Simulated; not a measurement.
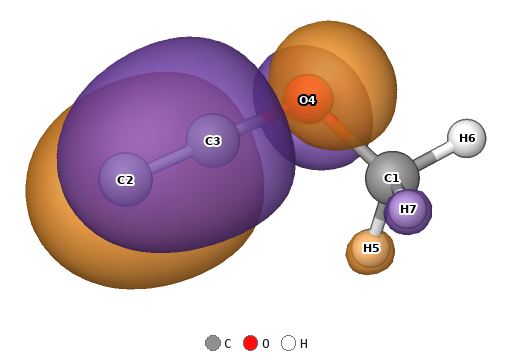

The picture shows: C$_{3}$H$_{3}$O (charge −1). The HOMO at ±0.08 Å⁻³ᐟ² (orange and purple are the two phases), seen at a tilt.

Geometry: PBE0-D4/def2-TZVPD.

All numbers below come from RKS PBE0-D4/def2-TZVPPD.

```xyz
7

C    -0.2452    0.7710   -0.2015
C     0.9656   -2.3393    0.2687
C     0.3042   -1.3215    0.5252
O    -0.4071   -0.2113    0.7892
H    -0.5732    0.3962   -1.1804
H    -0.8527    1.6361    0.0866
H     0.8084    1.0689   -0.2877
```

Q: Where does this orbital lie, and at what energy?

A: Its weight (Hirshfeld) is mainly on C2 (about 45 %), C3 (about 40 %) and O4 (about 15 %); π-bonding across C2–C3. Its energy is −0.36 eV.

Run time: the PBE0-D4/def2-TZVPPD run behind this (7 atoms in its input) took 2.9 s of wall time on 2 threads of Arm Neoverse V1. The host was shared, and the program was a development build.
